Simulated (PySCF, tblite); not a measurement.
**C5H7FSe: geometry, infrared bands and NMR shifts**

What infrared bands and NMR shifts should C5H7FSe (`F/C=C/[C@H]1CC[Se]1`) show?

Computed with tblite 0.8.0 and PySCF 2.14.0, with density-fitted response routines of our own, on a single molecule in the gas phase. Atoms are numbered from 0 throughout.

### 1 The starting structure

14 atoms, charge 0, multiplicity 1; geometry from: force field or distance geometry start.

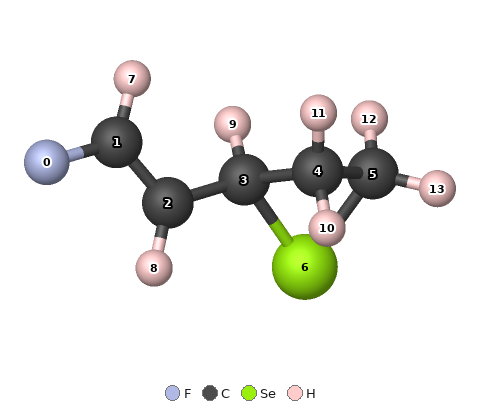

The starting geometry (fluorine light blue, carbon dark grey, selenium green, hydrogen pink), atoms numbered; sticks join atoms by distance.

### 2 Relaxing the molecule with GFN2-xTB

The job: settings as JSON, then the geometry in Å.

```
{"job": {"kind": "relax", "xc": "GFN2-xTB", "basis": "xTB"}, "charge": 0, "multiplicity": 1}
F      3.548000    -0.024200     0.570600
C      2.323900    -0.320600     0.041800
C      1.354700     0.591600     0.115800
C      0.013800     0.249700    -0.475500
C     -0.906400    -0.283400     0.641200
C     -2.053600    -0.067500    -0.360000
Se    -1.239000     1.670300    -0.696800
H      2.110100    -1.282400    -0.415600
H      1.535100     1.575700     0.580900
H      0.140000    -0.433400    -1.320800
H     -1.009000     0.440500     1.441000
H     -0.715000    -1.327700     0.926800
H     -2.065000    -0.755800    -1.190800
H     -3.038300    -0.033300     0.119300
```

Run with:

```
$ OMP_NUM_THREADS=1 python probes_run.py task.json out
```

This one command runs all jobs of the session in turn.

What it wrote:

```text
step      E/eV     max force
  0    -601.16430    3.534
  1    -601.51611    1.555
  2    -601.67516    1.063
  3    -601.77652    1.126
  4    -601.84817    0.831
  5    -601.89725    0.570
  6    -601.92920    0.397
  7    -601.94373    0.359
  8    -601.96042    0.374
  9    -601.97402    0.279
 10    -601.98533    0.347
 11    -601.99624    0.311
 12    -602.00965    0.327
 13    -602.02458    0.349
 14    -602.03759    0.269
 15    -602.04609    0.192
 16    -602.05240    0.272
 17    -602.06071    0.402
 18    -602.07229    0.444
 19    -602.08481    0.328
 20    -602.09578    0.278
 21    -602.10649    0.312
 22    -602.11892    0.358
 23    -602.13295    0.396
 24    -602.14568    0.254
 25    -602.15508    0.234
 26    -602.16141    0.271
 27    -602.16537    0.357
 28    -602.17318    0.296
 29    -602.18167    0.266
 30    -602.18794    0.197
 31    -602.19151    0.143
 32    -602.19446    0.138
 33    -602.19758    0.138
 34    -602.20058    0.134
 35    -602.20258    0.137
 36    -602.20398    0.107
 37    -602.20525    0.113
 38    -602.20675    0.111
 39    -602.20774    0.089
 40    -602.20860    0.079
 41    -602.20928    0.066
 42    -602.20990    0.067
 43    -602.21041    0.067
 44    -602.21085    0.055
 45    -602.21128    0.058
 46    -602.21175    0.056
 47    -602.21232    0.066
 48    -602.21302    0.060
 49    -602.21388    0.066
 50    -602.21487    0.088
 51    -602.21606    0.100
 52    -602.21785    0.135
 53    -602.22019    0.141
 54    -602.22300    0.151
 55    -602.22509    0.199
 56    -602.22686    0.140
 57    -602.22824    0.120
 58    -602.23015    0.109
 59    -602.23142    0.107
 60    -602.23288    0.079
 61    -602.23360    0.064
 62    -602.23400    0.057
 63    -602.23443    0.067
 64    -602.23485    0.051
 65    -602.23543    0.048
 66    -602.23576    0.045
 67    -602.23633    0.053
 68    -602.23679    0.049
 69    -602.23734    0.053
 70    -602.23799    0.063
 71    -602.23880    0.072
 72    -602.23961    0.093
 73    -602.24022    0.062
 74    -602.24075    0.066
 75    -602.24119    0.044
 76    -602.24162    0.046
 77    -602.24181    0.037
 78    -602.24205    0.029
 79    -602.24217    0.020
 80    -602.24224    0.018
 81    -602.24228    0.016
 82    -602.24231    0.014
 83    -602.24234    0.014
 84    -602.24237    0.015
 85    -602.24241    0.018
 86    -602.24244    0.016
 87    -602.24249    0.016
 88    -602.24255    0.017
 89    -602.24260    0.019
 90    -602.24263    0.013
 91    -602.24265    0.009
```

Along the way: (not every step is listed)

```tsv
step	energy from step 0 (eV)	largest force (eV/Å)
0	0.0000	3.5345
1	-0.3518	1.5549
2	-0.5109	1.0634
3	-0.6122	1.1255
4	-0.6839	0.8309
5	-0.7329	0.5700
6	-0.7649	0.3966
7	-0.7794	0.3593
8	-0.7961	0.3742
15	-0.8818	0.1922
22	-0.9546	0.3581
29	-1.0174	0.2661
36	-1.0397	0.1074
43	-1.0461	0.0672
50	-1.0506	0.0879
57	-1.0639	0.1200
64	-1.0706	0.0511
71	-1.0745	0.0718
78	-1.0777	0.0290
85	-1.0781	0.0177
86	-1.0781	0.0156
87	-1.0782	0.0162
88	-1.0783	0.0173
89	-1.0783	0.0193
90	-1.0783	0.0132
91	-1.0784	0.0089
```

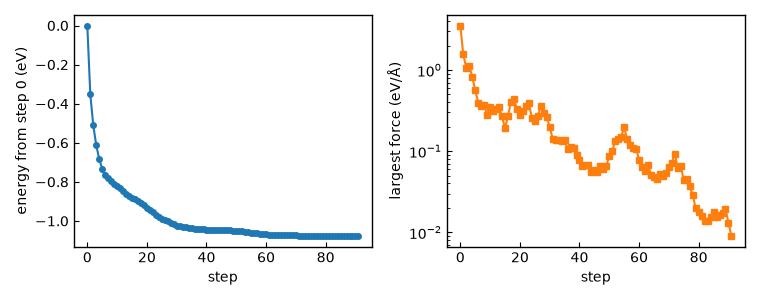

Energy and force, step by step.

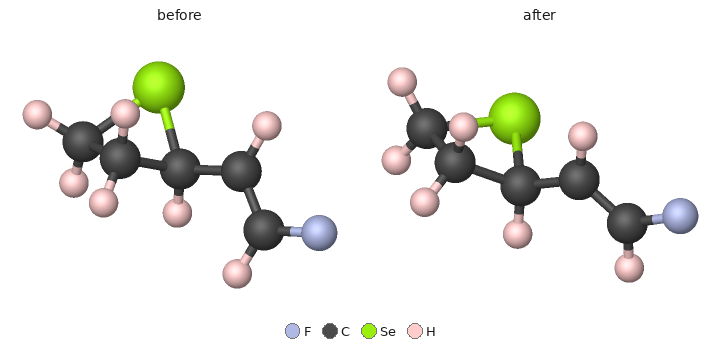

The geometry before (left) and after (right).

Distances of close pairs at the start and the end, largest changes first:

```tsv
bond	before (Å)	after (Å)	change (Å)
C3–Se6	1.907	2.040	+0.133
C5–Se6	1.949	1.986	+0.038
C2–C3	1.505	1.468	-0.037
F0–C1	1.366	1.340	-0.026
C2–H8	1.103	1.081	-0.022
C4–C5	1.538	1.526	-0.012
C3–C4	1.542	1.531	-0.011
C5–H12	1.079	1.089	+0.010
```

The final coordinates are the input of the step that follows.

### 3 Infrared spectrum with GFN2-xTB

The job: settings as JSON, then the geometry in Å.

```
{"job": {"kind": "ir", "xc": "GFN2-xTB", "basis": "xTB"}, "charge": 0, "multiplicity": 1}
F      3.665023     0.451167     0.515995
C      2.560489    -0.002664    -0.092634
C      1.348717     0.340943     0.314474
C      0.120004    -0.127291    -0.337714
C     -1.089269    -0.421506     0.554614
C     -2.193802     0.173701    -0.313936
Se    -0.926512     1.307286    -1.340942
H      2.791724    -0.664342    -0.915179
H      1.240076     1.022513     1.146762
H      0.317976    -0.922415    -1.058578
H     -1.003694     0.128281     1.492055
H     -1.217304    -1.479840     0.785922
H     -2.656746    -0.549548    -0.983416
H     -2.957360     0.743242     0.210410
```

What it wrote:

```text
mode    cm-1     km/mol
  1      63.7      0.53
  2      90.5      0.03
  3     154.6      2.69
  4     203.8      3.03
  5     286.8      0.75
  6     346.9      4.92
  7     441.3      1.90
  8     474.1      7.70
  9     570.7      2.55
 10     657.1     15.35
 11     739.3      1.39
 12     791.2      4.66
 13     904.2      0.32
 14     968.1      6.30
 15     977.0     25.21
 16    1029.8      1.39
 17    1062.5     22.74
 18    1073.0    100.22
 19    1130.4     99.89
 20    1144.4     17.75
 21    1165.8     18.01
 22    1187.7      8.77
 23    1210.0      4.44
 24    1258.2      3.95
 25    1275.8      7.74
 26    1320.7      3.44
 27    1432.9      4.46
 28    1481.0      0.95
 29    1695.4    112.73
 30    2950.8     16.26
 31    2978.0     19.99
 32    2988.0     37.30
 33    2998.5     14.16
 34    3007.3     31.35
 35    3073.4      5.29
 36    3085.4     29.46
```

The strongest bands and the atoms that carry them (share of the mass-weighted mode):

```tsv
cm⁻¹	km/mol	atoms
977	25.2	H8 43 %, H7 27 %
1062	22.7	H9 53 %, C3 24 %
1073	100.2	C1 21 %, F0 18 %, C3 15 %, H10 11 %
1130	99.9	C1 24 %, F0 16 %, H9 11 %, C3 10 %
1695	112.7	C2 48 %, C1 46 %
2988	37.3	H12 58 %, H11 34 %
3007	31.4	H13 56 %, H10 36 %
3085	29.5	H8 61 %, H7 31 %
```

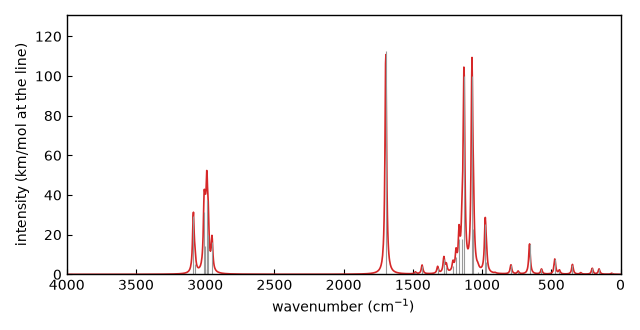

The infrared spectrum from these modes, unscaled. Lines are broadened to a width of 14 cm⁻¹ (Lorentzian).

### 4 Nuclear shieldings: PBE0/pcSseg-1

The job, as its differences from that of step 3:

```diff
@@ -1,2 +1,2 @@
-{"job": {"kind": "ir", "xc": "GFN2-xTB", "basis": "xTB"}, "charge": 0, "multiplicity": 1}
+{"job": {"kind": "nmr", "xc": "PBE0", "basis": "pcSseg-1"}, "charge": 0, "multiplicity": 1}
 F      3.665023     0.451167     0.515995
```

Method: GIAO PBE0/pcSseg-1 NMR shielding, non-relativistic, gas phase.

What it wrote:

```text
coarse grid: 55840 points
cycle   1  E = -2695.1388473773  dE = -1.249e-01  |g| = 7.824e-01  |ddm| = 3.556e+00
cycle   2  E = -2695.1199224814  dE =  1.892e-02  |g| = 6.863e-01  |ddm| = 7.425e-01
cycle   3  E = -2695.1802982376  dE = -6.038e-02  |g| = 2.092e-01  |ddm| = 5.381e-01
cycle   4  E = -2695.1887608482  dE = -8.463e-03  |g| = 4.947e-02  |ddm| = 1.807e-01
cycle   5  E = -2695.1892277267  dE = -4.669e-04  |g| = 2.028e-02  |ddm| = 5.597e-02
cycle   6  E = -2695.1893119111  dE = -8.418e-05  |g| = 3.008e-03  |ddm| = 1.915e-02
cycle   7  E = -2695.1893135312  dE = -1.620e-06  |g| = 9.048e-04  |ddm| = 3.786e-03
final grid: 118328 points
cycle   8  E = -2695.1892871395  dE =  6.285e-08  |g| = 1.194e-03  |ddm| = 3.132e-03
cycle   9  E = -2695.1892868494  dE =  2.901e-07  |g| = 1.690e-03  |ddm| = 2.941e-03
cycle  10  E = -2695.1892874651  dE = -6.157e-07  |g| = 2.316e-04  |ddm| = 1.652e-03
cycle  11  E = -2695.1892874775  dE = -1.246e-08  |g| = 2.640e-05  |ddm| = 2.376e-04
cycle  12  E = -2695.1892874777  dE = -1.346e-10  |g| = 8.731e-06  |ddm| = 3.298e-05
converged SCF energy = -2695.1892874777

GIAO shielding tensors (ppm)
atom      isotropic    diamagn.    paramagn.     s11        s22        s33       span
  0 F      292.898     468.554    -175.656    205.484    285.954    387.256    181.772
  1 C       27.520     251.023    -223.503    -62.769     70.332     74.997    137.766
  2 C       61.624     252.585    -190.961    -35.869     87.210    133.530    169.399
  3 C      142.477     245.168    -102.691    107.856    147.716    171.861     64.005
  4 C      147.801     245.993     -98.191    117.405    153.869    172.131     54.726
  5 C      165.547     248.650     -83.103    148.389    163.377    184.876     36.487
  6 Se    1258.995    2999.479   -1740.484    402.120   1101.790   2273.075   1870.955
  7 H       24.794      29.884      -5.090     21.799     23.542     29.040      7.241
  8 H       25.724      30.000      -4.276     23.089     24.025     30.057      6.968
  9 H       26.946      31.440      -4.494     23.008     26.644     31.185      8.177
 10 H       28.580      30.166      -1.586     25.128     28.052     32.560      7.432
 11 H       29.161      29.549      -0.388     24.745     25.927     36.811     12.066
 12 H       28.265      29.302      -1.037     23.736     26.344     34.714     10.977
 13 H       29.110      28.820       0.291     24.405     26.283     36.643     12.238
```

It took 15 s on 1 thread of AMD EPYC 9R45, shared host; peak memory 0.85 GiB.

Shifts follow as δ = σ(reference) − σ, with reference shieldings (ppm) from runs at the same level and on the same kind of geometry: 1H TMS 31.72, 13C TMS 186.9, 19F CFCl3 170.9, 77Se Me2Se 1758. The references are single molecules in the gas phase, so shifts against H2O, NH3, PH3, H3PO4 or CFCl3 are not on the usual liquid scales and can be off by tens of ppm.

```tsv
atoms	environment	σ (ppm)	δ (ppm)
C1	alkene CH	27.5	159.4
C2	alkene CH	61.6	125.3
C3	allylic sp3 CH bonded to Se	142.5	44.4
C4	sp3 CH2 in a ring	147.8	39.1
C5	sp3 CH2 bonded to Se	165.5	21.4
H7	hydrogen on an alkene CH	24.79	6.92
H8	hydrogen on an alkene CH	25.72	5.99
H9	hydrogen on an allylic sp3 CH bonded to Se	26.95	4.77
H12	hydrogen on an sp3 CH2 bonded to Se	28.26	3.45
H10	hydrogen on an sp3 CH2 in a ring	28.58	3.14
H13	hydrogen on an sp3 CH2 bonded to Se	29.11	2.61
H11	hydrogen on an sp3 CH2 in a ring	29.16	2.56
F0	vinylic fluorine	292.9	-122.0
Se6	selenium bonded to 2 C, in a 4-membered ring	1259	499
```

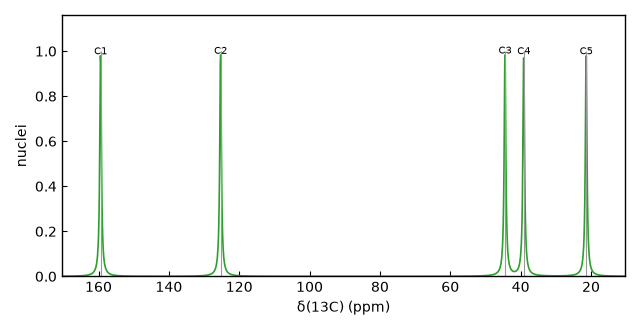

13C lines at the computed shifts, without couplings. Lines are broadened to a width of 0.55 ppm (Lorentzian).

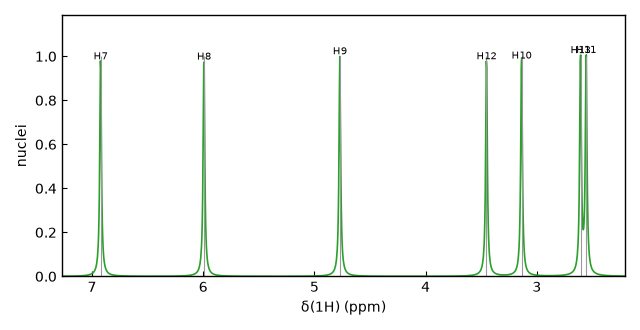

1H lines at the computed shifts, without couplings. Lines are broadened to a width of 0.02 ppm (Lorentzian).

The run also stored atomic charges by several schemes (e):

```tsv
atoms	Mulliken	IAO	Hirshfeld	ESP fit
F0	-0.28	-0.27	-0.09	-0.19
C1	0.27	0.15	0.04	0.14
C2	-0.10	-0.20	-0.08	-0.24
C3	-0.37	-0.17	-0.03	-0.05
C4	-0.11	-0.26	-0.07	-0.45
C5	-0.24	-0.35	-0.08	-0.08
Se6	-0.09	0.05	0.00	-0.15
```

Hirshfeld charges:

F0 -0.09; C1 0.04; C2 -0.08; C3 -0.03; C4 -0.07; C5 -0.08; Se6 0.00; H7 0.06; H8 0.05; H9 0.04; H10 0.04; H11 0.04; H12 0.04; H13 0.04

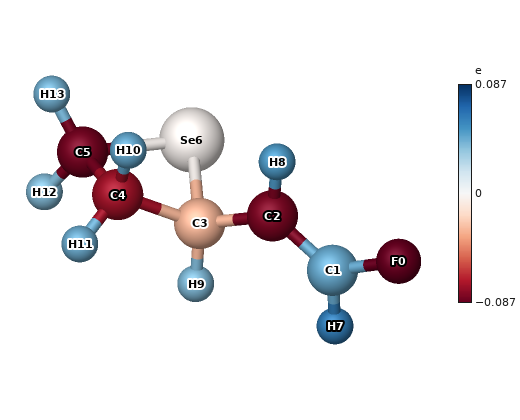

Hirshfeld charges, as colours on the atoms.

Mayer bond orders: F0–C1 0.94, C1–C2 1.84, C2–C3 0.97, C3–C4 0.94, C4–C5 1.01, C5–Se6 1.02, Se6–C3 0.98.

Ring of atoms C3, C4, C5, Se6: NICS(0) -2.6, NICS(1) 0.1, NICS(1)zz 8.3 ppm (means of both faces).

### 5 Outcome

| quantity | value |
| --- | --- |
| strongest single infrared mode (GFN2-xTB) | 1695 cm⁻¹, 113 km/mol |
| zero-point energy (GFN2-xTB) | 66.1 kcal/mol |
| 13C shifts against TMS (PBE0/pcSseg-1) | 159.4, 125.3, 44.4, 39.1, 21.4 ppm |
| 1H shifts against TMS (PBE0/pcSseg-1) | 6.92, 5.99, 4.77, 3.45, 3.14, 2.61, 2.56 ppm |
| 19F shifts against CFCl3 (PBE0/pcSseg-1) | -122.0 ppm |
| 77Se shifts against Me2Se (PBE0/pcSseg-1) | 499 ppm |

**Reading.** Over 91 steps the energy fell by 1.078 eV; of the close pairs, C3–Se6 changed most, 1.907 to 2.040 Å. All 36 modes are real, so the xTB geometry is a minimum. The strongest single mode, at 1695 cm⁻¹, moves mainly C2 and C1. GFN2-xTB is a fitted tight-binding method: band positions and strengths are rough. Its intensities can rank the bands wrongly. At PBE0/pcSseg-1: The widest tensor belongs to Se6: span 1871 ppm, with a paramagnetic part of -1740 ppm. Spin-orbit coupling is left out, which matters for shieldings and couplings at and beside the heavy atoms.
